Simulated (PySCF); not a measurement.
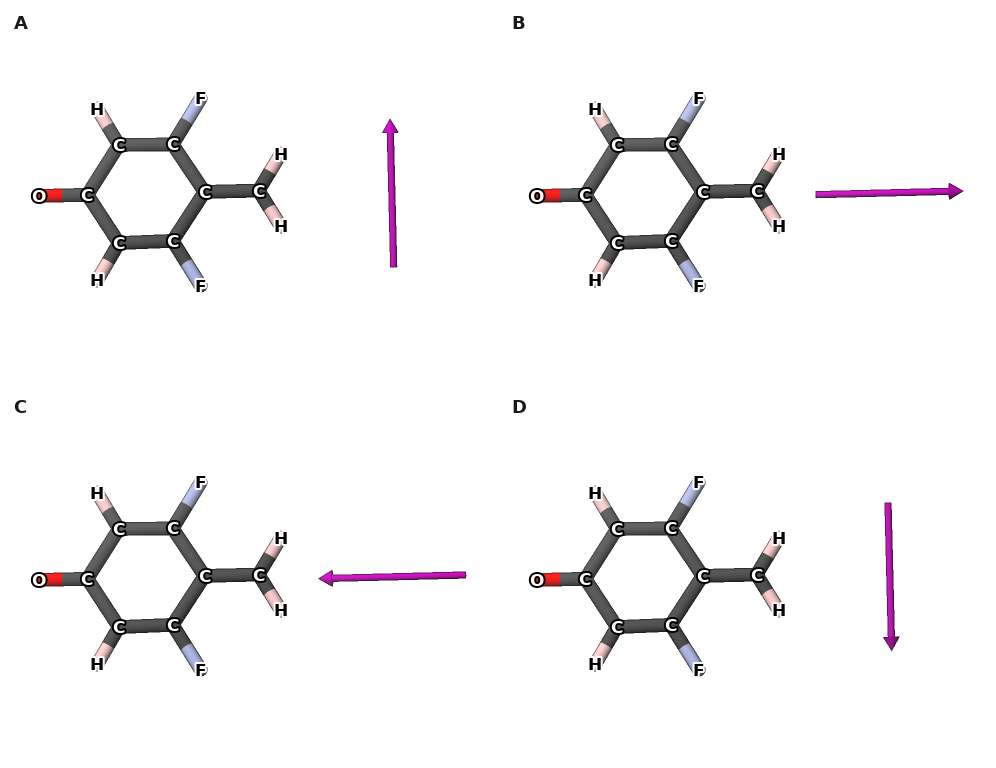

The same molecule four times, each with an arrow. The computed structure is the end point of a GFN2-xTB optimisation. No frequency run is at hand to confirm it as a minimum. Level of theory: CAM-B3LYP/def2-SVPD, gas phase (PySCF 2.14.0).

> Which arrow points along the dipole moment, from the negative to the positive end?

B. The dipole moment is 3.81 D.

The TDDFT CAM-B3LYP/def2-SVPD run behind this (14 atoms in its input) took 53 s of wall time on one thread of Arm Neoverse V2, with a peak memory of 1.1 GiB. The host was shared with other jobs.
